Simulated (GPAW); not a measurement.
SiHClOF: geometry relaxation (part 1 of 5)

The run: geometry relaxation of SiHClOF, multiplicity 2. Method and program: PBEsol/dzp, UKS, dispersion D3(BJ), scalar-relativistic datasets (GPAW 26.7.0).

The atoms were displaced at random from an optimised geometry.

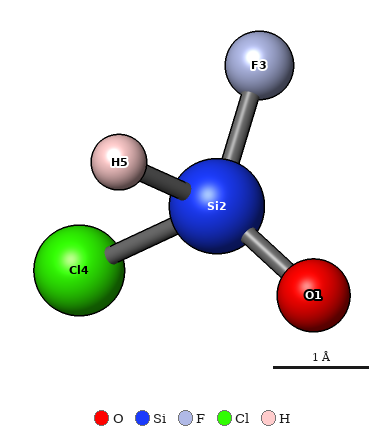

The structure as given in the input (ball-and-stick view, seen at a tilt; atoms are numbered from 1 in the order of the input). Bond lengths as drawn: Cl–Si 2.04 Å, F–Si 1.66 Å, H–Si 1.50 Å and O–Si 1.54 Å.

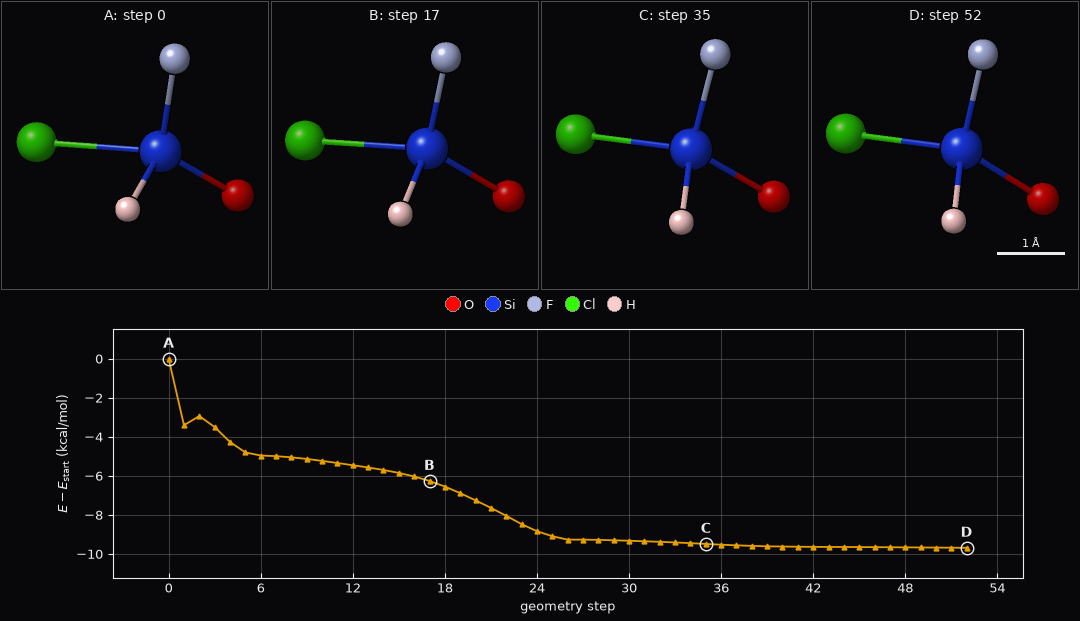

Frames of the relaxation (ball-and-stick view, seen at a tilt) above the curves, on which the letters mark them (steps are counted from 0).

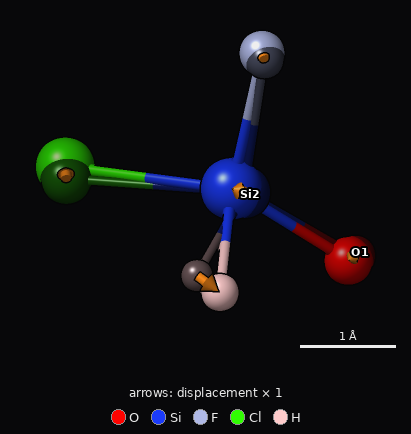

Start (faint) and end (solid) with the displacements as orange arrows, at true length (ball-and-stick view, seen at a tilt). The two geometries are laid on each other by the best rigid fit. The largest move after the best rigid fit is that of H5, 0.30 Å. By element the largest moves are H 0.30 Å, Cl 0.19 Å, Si 0.17 Å, O 0.11 Å, F 0.10 Å. Among the contacts that change: O1–Si2 1.538 → 1.636 Å, Si2–F3 1.659 → 1.623 Å, Si2–H5 1.502 → 1.529 Å. Among the angles that change: Cl4–Si2–H5 91.3° → 111.2°, O1–Si2–H5 110.9° → 93.1°, F3–Si2–H5 98.5° → 109.9°. The energy falls by 9.68 kcal/mol in 52 geometry steps. The largest force component goes from 3.4 to 0.042 eV/Å. (Atoms are counted from 1 in the order of the input.)

The input that produced these results follows, with the program's output.

The input (relax.py):
```python
from ase.calculators.mixing import SumCalculator
from ase.io import read, write
from ase.optimize import FIRE
from dftd3.ase import DFTD3
from gpaw import GPAW, setup_paths
from gpaw.atom.configurations import parameters
from gpaw.atom.generator import Generator

# Atomic positions
atoms = read('ClFHOSi.xyz')
atoms.set_cell([12.0, 12.0, 12.0])
atoms.center()
atoms.set_initial_magnetic_moments([0.25, 0.25, 0.25, 0.25, 0.0])

# PAW datasets for this functional
for symbol in ['Cl', 'F', 'H', 'O', 'Si']:
    Generator(symbol, xcname='PBEsol', scalarrel=True, nofiles=True, txt=None).run(**parameters[symbol])
setup_paths.insert(0, '.')

# DFT calculator
calc = GPAW(mode='lcao',
            symmetry='off',
            occupations={'name': 'fermi-dirac', 'width': 0.0, 'fixmagmom': True},
            maxiter=120,
            xc='PBEsol',
            h=0.2,
            basis='dzp',
            txt='-')
atoms.calc = SumCalculator([DFTD3(method='PBEsol', damping='d3bj'), calc])

opt = FIRE(atoms, trajectory='ClFHOSi.traj')
converged = opt.run(fmax=0.05, steps=100)
print('Converged:', converged)
print(f'Final energy            {atoms.get_potential_energy():.5f} eV')
print(f'r(H4-Si1) = {atoms.get_distance(4, 1):.4f} Ang')
print(f'r(F2-Si1): {atoms.get_distance(2, 1):.4f} Ang')
write('relaxed.xyz', atoms)
```

File ClFHOSi.xyz:
```
5

O     -1.479869     0.882681     0.258349
Si    -0.155045     0.113390     0.126396
F      1.043297     0.247670     1.265933
Cl    -0.069582    -1.817459    -0.522146
H      0.622430     0.586269    -1.068672
```

Run as:
```bash
python relax.py
```

Output:
```
__  _  _
 | _ |_)|_||  |
 |__||  | ||/\| - 26.7.0

units:  Angstrom and eV
cores:  1
OpenMP: False

Versions:
  Python: 3.12.14
  ASE:    3.29.0
  Numpy:  2.5.5
  Scipy:  1.18.1
  Libxc:  7.0.0

        _gpaw.cpython-312-aarch64-linux-gnu.so

Input parameters:
  mode=LCAO(),
  basis={'default': 'dzp'},
  h=0.2,
  maxiter=120,
  occupations=Occupations(name='fermi-dirac', width=0.0, fixmagmom=True),
  symmetry=Symmetry(point_group=False, time_reversal=False),
  xc=XC(name='PBEsol')
        .----------------------------.
       /|                            |
      / |                            |
     /  |                            |
    /   |                            |
   /    |                            |
  /     |                            |
 *      |                            |
 |      |                            |
 |      |             F              |
 |      |        O                   |
 |      |          Si                |
 |      |             H              |
 |      |          Cl                |
 |      |                            |
 |      .----------------------------.
 |     /                            /
 |    /                            /
 |   /                            /
 |  /                            /
 | /                            /
 |/                            /
 *----------------------------*

Atoms  # Å, Bohr magnetons
|   | symbol |        x |        y |        z |    initial magnetic moments |
|---|--------|----------|----------|----------|-----------------------------|
| 0 |      O | 4.738417 | 7.350070 | 6.159718 | ( 0.0000,  0.0000,  0.2500) |
| 1 |     Si | 6.063241 | 6.580779 | 6.027765 | ( 0.0000,  0.0000,  0.2500) |
| 2 |      F | 7.261583 | 6.715059 | 7.167302 | ( 0.0000,  0.0000,  0.2500) |
| 3 |     Cl | 6.148704 | 4.649930 | 5.379223 | ( 0.0000,  0.0000,  0.2500) |
| 4 |      H | 6.840716 | 7.053658 | 4.832697 | ( 0.0000,  0.0000,  0.0000) |

Unit cell  # Å
| periodic |         x |         y |         z |   lengths |    angles |
|----------|-----------|-----------|-----------|-----------|-----------|
|       no | 12.000000 |  0.000000 |  0.000000 | 12.000000 | 90.000000 |
|       no |  0.000000 | 12.000000 |  0.000000 | 12.000000 | 90.000000 |
|       no |  0.000000 |  0.000000 | 12.000000 | 12.000000 | 90.000000 |

Number of symmetries: 1
Symmetry operations  # r_c * U_cc + t_c -> r_c
|   | kind |            matrix            |
|---|------|------------------------------|
| 0 |  E   |  1, 0, 0,  0, 1, 0,  0, 0, 1 |

BZ-sampling:
  Number of BZ points: 1
  Number of IBZ points: 1

  Monkhorst-Pack size: [1, 1, 1]
  Monkhorst-Pack shift: [0, 0, 0]

K-points  # in reciprocal-cell coordinates
|   |                                coordinates |     weight |
|---|--------------------------------------------|------------|
| 0 | (  0.00000000,   0.00000000,   0.00000000) | 1.00000000 |

basis functions: 57
Spin-components: 2 (collinear spins)
Bands:           17
Projectors:      23
Spin-degeneracy: 1
Datatype:        <class 'float'>

  Storage: CPU
  Wave functions: 15_504 bytes (15_504 per core)

Parallelization:
  kpt:    1
  domain: 1
  band:   1

Density:
  Valence electrons: 25.0
  Components: 2
  Grid points: [60 60 60]
  Charge: 0.0  # |e|

Potential:
  Grid points: [60 60 60]

species:
  O:
    name:    Oxygen
    Z:       8.0
    valence: 6
    core:    2
    charge:  0.0  # [|e|]
    file:    O.PBEsol
    compensation charges:
      type: gauss
      rc: 0.21  # [Å]
      lmax: 2
    cutoffs:
      filter: 1.17  # [Å]
      core: 0.83  # [Å]
    projectors
    | kind |    occ | energy [eV] | rcut [Å] |
    |------|--------|-------------|----------|
    |   2s |  2.000 |     -23.808 |    0.688 |
    |   2p |  4.000 |      -8.972 |    0.598 |
    |    s |        |       3.404 |    0.688 |
    |    p |        |      18.239 |    0.598 |
    |    d |        |       0.000 |    0.619 |

    LCAO basis set for O:
      Name: dzp
      File: O.dzp.basis.gz
      Number of radial functions: 5
      Number of spherical harmonics: 13
        l=0, rc=4.3438 Bohr: 2s-sz confined orbital
        l=1, rc=5.3906 Bohr: 2p-sz confined orbital
        l=0, rc=2.2969 Bohr: 2s-dz split-valence wave
        l=1, rc=2.8906 Bohr: 2p-dz split-valence wave
        l=2, rc=5.3906 Bohr: d-type Gaussian polarization
      Number of RI-basis functions 0

  Si:
    name:    Silicon
    Z:       14.0
    valence: 4
    core:    10
    charge:  0.0  # [|e|]
    file:    Si.PBEsol
    compensation charges:
      type: gauss
      rc: 0.33  # [Å]
      lmax: 2
    cutoffs:
      filter: 1.86  # [Å]
      core: 2.06  # [Å]
    projectors
    | kind |    occ | energy [eV] | rcut [Å] |
    |------|--------|-------------|----------|
    |   3s |  2.000 |     -10.768 |    1.058 |
    |   3p |  2.000 |      -4.057 |    1.058 |
    |    s |        |      16.444 |    1.058 |
    |    p |        |      23.155 |    1.058 |
    |    d |        |       0.000 |    1.058 |

    LCAO basis set for Si:
      Name: dzp
      File: Si.dzp.basis.gz
      Number of radial functions: 5
      Number of spherical harmonics: 13
        l=0, rc=6.8594 Bohr: 3s-sz confined orbital
        l=1, rc=9.0625 Bohr: 3p-sz confined orbital
        l=0, rc=3.8906 Bohr: 3s-dz split-valence wave
        l=1, rc=5.2344 Bohr: 3p-dz split-valence wave
        l=2, rc=9.0625 Bohr: d-type Gaussian polarization
      Number of RI-basis functions 0

  F:
    name:    Fluorine
    Z:       9.0
    valence: 7
    core:    2
    charge:  0.0  # [|e|]
    file:    F.PBEsol
    compensation charges:
      type: gauss
      rc: 0.20  # [Å]
      lmax: 2
    cutoffs:
      filter: 1.14  # [Å]
      core: 0.74  # [Å]
    projectors
    | kind |    occ | energy [eV] | rcut [Å] |
    |------|--------|-------------|----------|
    |   2s |  2.000 |     -29.719 |    0.635 |
    |   2p |  5.000 |     -11.050 |    0.635 |
    |    s |        |      -2.507 |    0.635 |
    |    p |        |      16.162 |    0.635 |
    |    d |        |       0.000 |    0.635 |

    LCAO basis set for F:
      Name: dzp
      File: F.dzp.basis.gz
      Number of radial functions: 5
      Number of spherical harmonics: 13
        l=0, rc=3.8594 Bohr: 2s-sz confined orbital
        l=1, rc=4.8750 Bohr: 2p-sz confined orbital
        l=0, rc=2.0156 Bohr: 2s-dz split-valence wave
        l=1, rc=2.6094 Bohr: 2p-dz split-valence wave
        l=2, rc=4.8750 Bohr: d-type Gaussian polarization
      Number of RI-basis functions 0

  Cl:
    name:    Chlorine
    Z:       17.0
    valence: 7
    core:    10
    charge:  0.0  # [|e|]
    file:    Cl.PBEsol
    compensation charges:
      type: gauss
      rc: 0.25  # [Å]
      lmax: 2
    cutoffs:
      filter: 1.40  # [Å]
      core: 1.49  # [Å]
    projectors
    | kind |    occ | energy [eV] | rcut [Å] |
    |------|--------|-------------|----------|
    |   3s |  2.000 |     -20.615 |    0.794 |
    |   3p |  5.000 |      -8.561 |    0.794 |
    |    s |        |       6.597 |    0.794 |
    |    p |        |      18.651 |    0.794 |
    |    d |        |       0.000 |    0.794 |

    LCAO basis set for Cl:
      Name: dzp
      File: Cl.dzp.basis.gz
      Number of radial functions: 5
      Number of spherical harmonics: 13
        l=0, rc=5.1719 Bohr: 3s-sz confined orbital
        l=1, rc=6.2656 Bohr: 3p-sz confined orbital
        l=0, rc=2.8281 Bohr: 3s-dz split-valence wave
        l=1, rc=3.5156 Bohr: 3p-dz split-valence wave
        l=2, rc=6.2656 Bohr: d-type Gaussian polarization
      Number of RI-basis functions 0

  H:
    name:    Hydrogen
    Z:       1.0
    valence: 1
    core:    0
    charge:  0.0  # [|e|]
    file:    H.PBEsol
    compensation charges:
      type: gauss
      rc: 0.15  # [Å]
      lmax: 2
    cutoffs:
      filter: 0.85  # [Å]
      core: 0.53  # [Å]
    projectors
    | kind |    occ | energy [eV] | rcut [Å] |
    |------|--------|-------------|----------|
    |   1s |  1.000 |      -6.334 |    0.476 |
    |    s |        |      20.878 |    0.476 |
    |    p |        |       0.000 |    0.476 |

    LCAO basis set for H:
      Name: dzp
      File: H.dzp.basis.gz
      Number of radial functions: 3
      Number of spherical harmonics: 5
        l=0, rc=6.4219 Bohr: 1s-sz confined orbital
        l=0, rc=3.6094 Bohr: 1s-dz split-valence wave
        l=1, rc=6.4219 Bohr: p-type Gaussian polarization
      Number of RI-basis functions 0

Reference energy: -25160.025394  # eV

eigensolver:
  <gpaw.new.lcao.eigensolver.LCAOEigensolver object at 0xfdada1236090>
density mixing:
  MSR1-Mixer
  Pratt-step length: 0.05
  Maximum mixing coefficient: 0.75
  Old densities: 10
  SVD Regularization: 0.005
  Good broyden scale: 1.0
  Trust region scale: 1.0
  Backstep threshold: 4.0
  History deletion threshold: 6.0
  Fourier metric: weight=20.0, sigma=0.015

occupation numbers:
  Fixed magnetic moment: 1.000
  # Zero width

FastPoissonSolver using
    Stencil: 6*3+1=19 point O(h^6) finite-difference Laplacian
    FFT axes: []
    FST axes: [np.int64(0), np.int64(1), np.int64(2)]

xc functional:
  name: PBEsol with 2 nearest neighbor stencil
interpolation: tri-quintic # 5. degree polynomial

        .----------------------------.
       /|                            |
      / |                            |
     /  |                            |
    /   |                            |
   /    |                            |
  /     |                            |
 *      |                            |
 |      |                            |
 |      |             F              |
 |      |        O                   |
 |      |          Si                |
 |      |             H              |
 |      |          Cl                |
 |      |                            |
 |      .----------------------------.
 |     /                            /
 |    /                            /
 |   /                            /
 |  /                            /
 | /                            /
 |/                            /
 *----------------------------*

Atoms  # Å, Bohr magnetons
|   | symbol |        x |        y |        z |    initial magnetic moments |
|---|--------|----------|----------|----------|-----------------------------|
| 0 |      O | 4.738417 | 7.350070 | 6.159718 | ( 0.0000,  0.0000,  0.2500) |
| 1 |     Si | 6.063241 | 6.580779 | 6.027765 | ( 0.0000,  0.0000,  0.2500) |
| 2 |      F | 7.261583 | 6.715059 | 7.167302 | ( 0.0000,  0.0000,  0.2500) |
| 3 |     Cl | 6.148704 | 4.649930 | 5.379223 | ( 0.0000,  0.0000,  0.2500) |
| 4 |      H | 6.840716 | 7.053658 | 4.832697 | ( 0.0000,  0.0000,  0.0000) |

Unit cell  # Å
| periodic |         x |         y |         z |   lengths |    angles |
|----------|-----------|-----------|-----------|-----------|-----------|
|       no | 12.000000 |  0.000000 |  0.000000 | 12.000000 | 90.000000 |
|       no |  0.000000 | 12.000000 |  0.000000 | 12.000000 | 90.000000 |
|       no |  0.000000 |  0.000000 | 12.000000 | 12.000000 | 90.000000 |

Number of symmetries: 1
Symmetry operations  # r_c * U_cc + t_c -> r_c
|   | kind |            matrix            |
|---|------|------------------------------|
| 0 |  E   |  1, 0, 0,  0, 1, 0,  0, 0, 1 |

BZ-sampling:
  Number of BZ points: 1
  Number of IBZ points: 1

  Monkhorst-Pack size: [1, 1, 1]
  Monkhorst-Pack shift: [0, 0, 0]

K-points  # in reciprocal-cell coordinates
|   |                                coordinates |     weight |
|---|--------------------------------------------|------------|
| 0 | (  0.00000000,   0.00000000,   0.00000000) | 1.00000000 |

basis functions: 57
Spin-components: 2 (collinear spins)
Bands:           17
Projectors:      23
Spin-degeneracy: 1
Datatype:        <class 'float'>

  Storage: CPU
  Wave functions: 15_504 bytes (15_504 per core)

Parallelization:
  kpt:    1
  domain: 1
  band:   1

Density:
  Valence electrons: 25.0
  Components: 2
  Grid points: [60 60 60]
  Charge: 0.0  # |e|

Potential:
  Grid points: [60 60 60]

species:
  O:
    name:    Oxygen
    Z:       8.0
    valence: 6
    core:    2
    charge:  0.0  # [|e|]
    file:    O.PBEsol
    compensation charges:
      type: gauss
      rc: 0.21  # [Å]
      lmax: 2
    cutoffs:
      filter: 1.17  # [Å]
      core: 0.83  # [Å]
    projectors
    | kind |    occ | energy [eV] | rcut [Å] |
    |------|--------|-------------|----------|
    |   2s |  2.000 |     -23.808 |    0.688 |
    |   2p |  4.000 |      -8.972 |    0.598 |
    |    s |        |       3.404 |    0.688 |
    |    p |        |      18.239 |    0.598 |
    |    d |        |       0.000 |    0.619 |

    LCAO basis set for O:
      Name: dzp
      File: O.dzp.basis.gz
      Number of radial functions: 5
      Number of spherical harmonics: 13
        l=0, rc=4.3438 Bohr: 2s-sz confined orbital
        l=1, rc=5.3906 Bohr: 2p-sz confined orbital
        l=0, rc=2.2969 Bohr: 2s-dz split-valence wave
        l=1, rc=2.8906 Bohr: 2p-dz split-valence wave
        l=2, rc=5.3906 Bohr: d-type Gaussian polarization
      Number of RI-basis functions 0

  Si:
    name:    Silicon
    Z:       14.0
    valence: 4
    core:    10
    charge:  0.0  # [|e|]
    file:    Si.PBEsol
    compensation charges:
      type: gauss
      rc: 0.33  # [Å]
      lmax: 2
    cutoffs:
      filter: 1.86  # [Å]
      core: 2.06  # [Å]
    projectors
    | kind |    occ | energy [eV] | rcut [Å] |
    |------|--------|-------------|----------|
    |   3s |  2.000 |     -10.768 |    1.058 |
    |   3p |  2.000 |      -4.057 |    1.058 |
    |    s |        |      16.444 |    1.058 |
    |    p |        |      23.155 |    1.058 |
    |    d |        |       0.000 |    1.058 |

    LCAO basis set for Si:
      Name: dzp
      File: Si.dzp.basis.gz
      Number of radial functions: 5
      Number of spherical harmonics: 13
        l=0, rc=6.8594 Bohr: 3s-sz confined orbital
        l=1, rc=9.0625 Bohr: 3p-sz confined orbital
        l=0, rc=3.8906 Bohr: 3s-dz split-valence wave
        l=1, rc=5.2344 Bohr: 3p-dz split-valence wave
        l=2, rc=9.0625 Bohr: d-type Gaussian polarization
      Number of RI-basis functions 0
```

Run time: the GPAW run behind this (5 atoms in its input) took 7.8 min (wall time) on one thread of Arm Neoverse V1. The host was shared with other jobs, which can slow a run.
